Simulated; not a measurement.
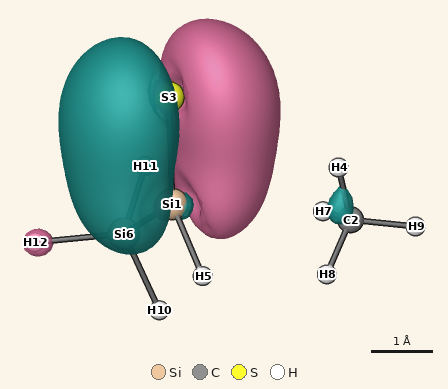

Figure 1: H4SSi2···CH4. The HOMO−1 at ±0.1 Å⁻³ᐟ² (teal and pink are the two phases), seen at an oblique angle.

The product side of a reaction path; geometry: PBE0-D4/def2-TZVP; a saddle point, not a minimum.

Level of theory: RKS PBE0-D4/def2-TZVPP.

```yaml
atoms:
  - { symbol: Si, position_ang: [-0.2464, -0.7768, -1.5100] }
  - { symbol: C, position_ang: [1.0597, 1.6372, 0.5204] }
  - { symbol: S, position_ang: [1.2574, -1.7003, -2.3350] }
  - { symbol: H, position_ang: [1.7101, 1.0692, -0.1463] }
  - { symbol: H, position_ang: [-0.9383, 0.3752, -2.1601] }
  - { symbol: Si, position_ang: [-1.1944, -1.4174, 0.5357] }
  - { symbol: H, position_ang: [0.8829, 1.0689, 1.4335] }
  - { symbol: H, position_ang: [0.1095, 1.8553, 0.0295] }
  - { symbol: H, position_ang: [1.5461, 2.5799, 0.7707] }
  - { symbol: H, position_ang: [-1.9665, -0.2927, 1.1269] }
  - { symbol: H, position_ang: [-0.1079, -1.8385, 1.4536] }
  - { symbol: H, position_ang: [-2.1120, -2.5596, 0.2813] }
```

What is the character of this orbital?

Answer. Its weight (Hirshfeld) is mainly on S3 (about 70 %) and Si1 (about 25 %). Its energy is −7.84 eV.

Timing: the PBE0-D4/def2-TZVPP run behind this (12 atoms in its input) took 3.3 s (wall time) on 4 threads of Arm Neoverse V2. The command was `dft run in.yaml --threads 4 --pin off --events-out ev --progress --plain --max-ram 9574MiB`. The host was shared with other jobs. The program was a development build.
